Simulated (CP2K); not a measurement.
# A look at 76SiO₂–24Li₂O (mol %) glass

A 76SiO₂–24Li₂O (mol %) glass at 2.35 g/cm³. 75 atoms were melted at 4000 K with the pair potential of Pedone and co-workers (2006) and cooled to 300 K at 60 K/ps. After that cell and atoms were relaxed with PBE in CP2K. The frame is the periodic cell; solids at its faces reach over the edge.

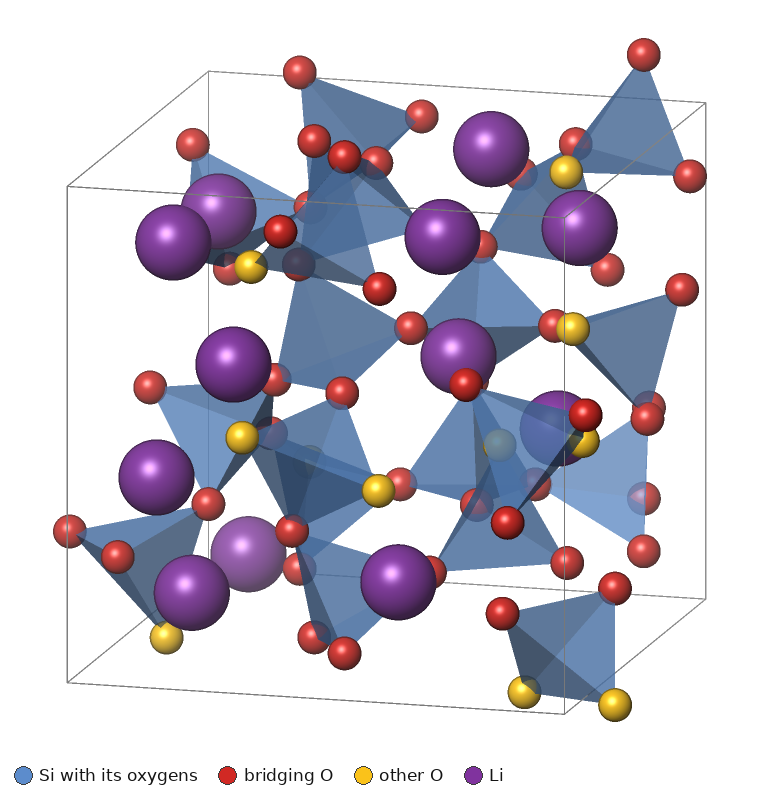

Each solid has a Si atom inside and that atom's oxygens at its corners. 32 of the 44 oxygens (red) bridge: they belong to two or more such atoms. The other 12 (yellow) don't. Neighbouring polyhedra share one corner each, never an edge. From a yellow oxygen the nearest Li is 1.8 Å away on average, from a red one 2.7 Å: Li sits where the network is cut.

Unless a measurement is named, the values are calculated.

Cost of the run (CP2K, relaxation, PBE, Li12Si19O44, 75 atoms, k-mesh 1×1×1, basis TZVP-UZH): 82 s of wall time on 8 MPI ranks of Intel Xeon 6975P-C (Granite Rapids), shared host.
